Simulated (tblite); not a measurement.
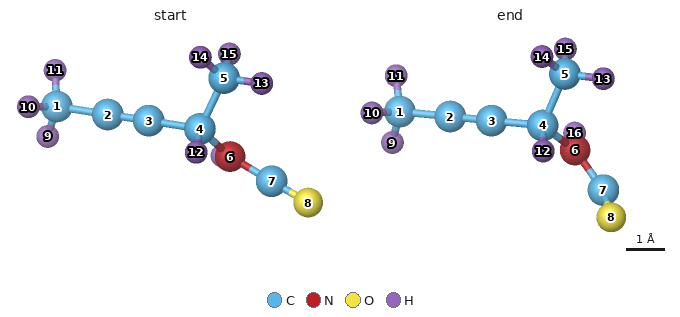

The structure of C6H8NO (multiplicity 2) before (left) and after (right) a relaxation, at one scale.

The picture is a ball-and-stick view, seen from a free direction.

Computed with tblite 0.8.0, GFN2-xTB geometry optimisation, gas phase. 

**What changed between the two?**

O8 moves most after the best rigid fit: 1.09 Å. By element the largest moves are O 1.09 Å, H 0.69 Å, C 0.45 Å, N 0.24 Å. Some distances before and after: C3–C4 1.490 → 1.448 Å, C4–N6 1.451 → 1.493 Å, C7–O8 1.165 → 1.203 Å, C1–C2 1.480 → 1.445 Å. Bond angles that change, for instance: N6–C7–O8 179.5° → 133.9°, C4–N6–H16 121.7° → 114.9°, C4–N6–C7 120.1° → 125.5°. Among other motions, groups turn about C4–N6 by about 30°. The energy falls by 0.952 eV in 118 geometry steps. Cost: 0.69 s on 1 thread of Arm Neoverse V1, on a shared host.
